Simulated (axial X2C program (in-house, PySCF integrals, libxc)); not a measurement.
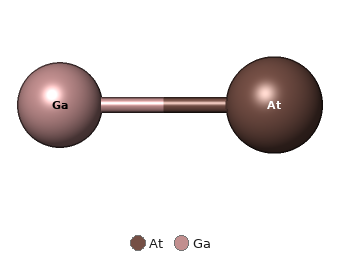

**Figure 1.** The molecule at the reference distance of 2.702 Å.

**Run report: AtGa, relativistic diatomic calculation**

System: AtGa, single determinant with Ω = 0.
Method: PW91, two-component X2C with atomic mean-field Coulomb and Gaunt terms, At dyall-cv3z, Ga dyall-cv3z (cores contracted) (axial X2C program (in-house, PySCF integrals, libxc)).

### Input
```
{"zs": [85, 31], "q": 0, "bas": ["dyall-cv3z", "dyall-cv3z"], "levels": ["PBE0", "HF", "PW91"], "cc": true, "r0": 2.71, "thr": -1.0, "nmax": 90, "npts": 10, "nst": 2, "ntry": 6}
```

The line is the task of a batch: nuclear charges, charge, bases, the levels to run, a first guess of the distance and further settings. This report covers PW91 with spin-orbit coupling. The log is that of the reference distance 2.702 Å.

Hardware: 1 thread of Arm Neoverse V2, 24 GiB of memory available, shared host.

The run was one of a batch that the task file lists, launched with:
```bash
python <driver script> task.json out
```

### Log
```
two-component X2C + atomic mean field  PW91
basis functions 256  fitting functions 1444  grid points 5804
iter        total energy     max residual
   1     -24830.692260572     3.11e-01
   2     -24830.699064999     1.35e-02
   3     -24830.695383335     2.12e-02
   4     -24830.700236428     2.71e-03
   5     -24830.700108738     2.02e-03
   6     -24830.700321843     1.47e-04
   7     -24830.700323604     4.93e-05
   8     -24830.700323654     1.88e-05
   9     -24830.700323659     2.12e-06
  10     -24830.700323660     1.54e-07
converged
one-electron -34946.53122331  Coulomb 10123.20882674  exact exchange 0.00000000  xc functional -499.81837224  nuclear repulsion 516.05549622  atomic mean-field constant -23.61505107
```

### The points of the curve

```csv
R (Å),E (hartree),"dipole (D; origin at the first atom, positive when the second is positive)",highest filled (eV),lowest empty (eV)
2.351,−24830.677169,0.18,−5.43,−2.37
2.459,−24830.690430,0.76,−5.50,−2.48
2.540,−24830.696177,1.20,−5.52,−2.56
2.621,−24830.699263,1.63,−5.52,−2.65
2.702,−24830.700324,2.05,−5.47,−2.73
2.797,−24830.699654,2.53,−5.33,−2.82
2.891,−24830.697494,3.00,−5.20,−2.91
3.013,−24830.693234,3.58,−5.04,−3.02
3.161,−24830.686662,4.24,−4.88,−3.15
3.377,−24830.675967,5.12,−4.69,−3.33
```

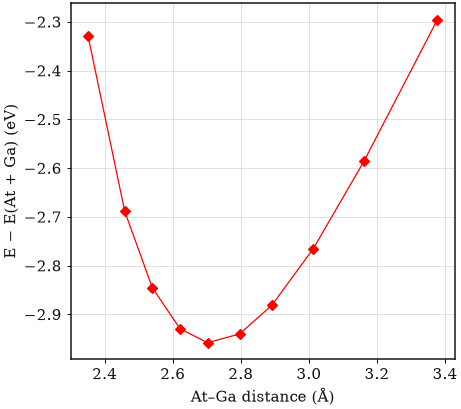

**Figure 2.** Energy at 10 bond lengths, for one set of occupations held fixed; the line joins the points. A polynomial of degree 6 through 9 points gives rₑ = 2.714 Å, ωₑ = 178.0 cm⁻¹, ωₑxₑ = 0.40 cm⁻¹ and Bₑ = 0.04410 cm⁻¹. The minimum lies 2.96 eV below At + Ga, each computed as one determinant at the same level.

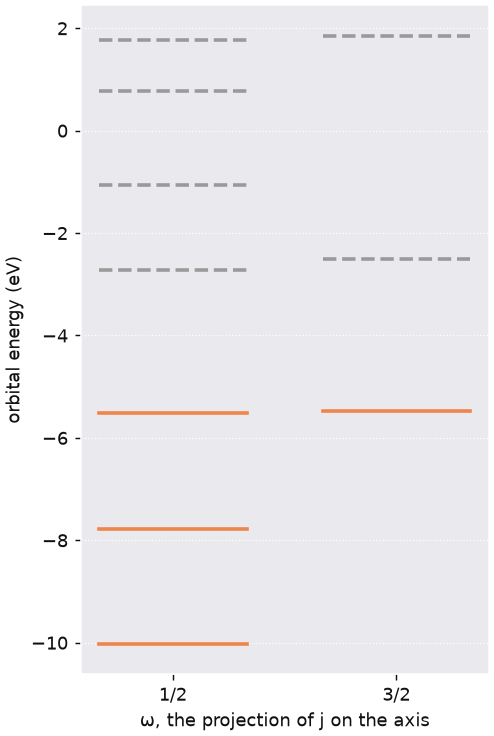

**Figure 3.** Orbital energies near the frontier at 2.70 Å, filled (solid) and empty (dashed); the Kramers partners at −ω are degenerate and not drawn. The highest filled spinor (3/2; 85 % At p, 11 % Ga p) lies at −5.47 eV, the lowest empty one (1/2; 91 % Ga p, 5 % At p) at −2.73 eV.

### Summary

- outcome: converged
- bond length rₑ: 2.714 Å
- ωₑ: 178.0 cm⁻¹
- energy at the minimum: −24830.70034 hartree
- depth below the fragments: 2.96 eV
- wall time: 3.6 s
